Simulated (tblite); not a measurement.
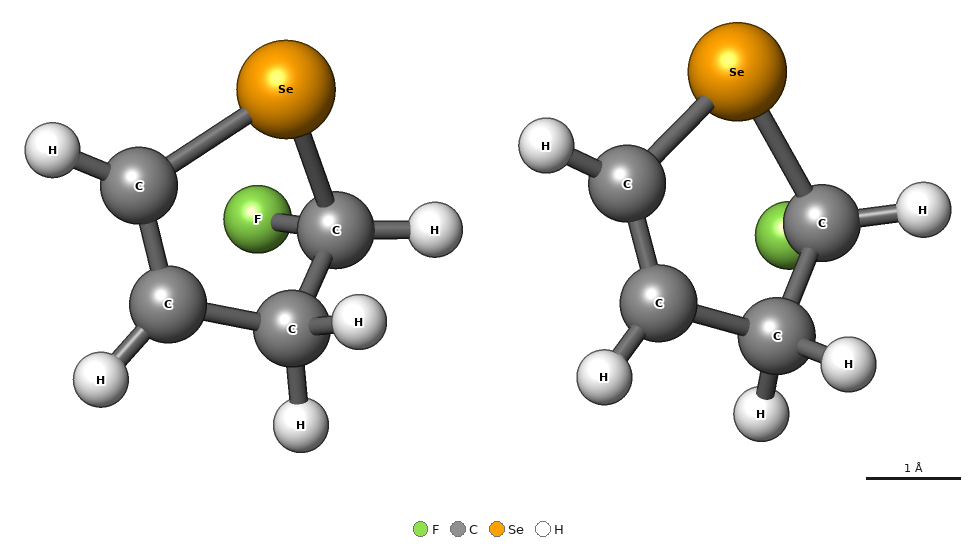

Two geometries of C4H5FSe, drawn at one scale. One is the start of a relaxation, the other its converged end. A ball-and-stick model, seen at a tilt.

Method: tblite, GFN2-xTB geometry optimisation, gas phase. 

> Which geometry has the lower energy?

The right one is the relaxed one. After 42 geometry steps the energy has fallen by 14.8 kcal/mol. The atom that moves furthest after the best rigid fit is the Se atom (0.56 Å). By element the largest moves are Se 0.56 Å, F 0.51 Å, H 0.50 Å, C 0.15 Å. Among the contacts that change: C–Se 1.956 → 1.895 Å, C–C 1.450 → 1.498 Å, C–H 1.137 → 1.093 Å, C–H 1.102 → 1.078 Å. Among the angles between lasting bonds that change: C–C–Se 93.0° → 108.1°, F–C–H 117.6° → 106.2°, C–C–Se 105.3° → 115.2°. Among other motions, torsion angles change about C–C by about 35°, C–C by about 30°, C–Se by about 25°. The run took 0.2 s on 1 thread of Arm Neoverse V1 (shared host).
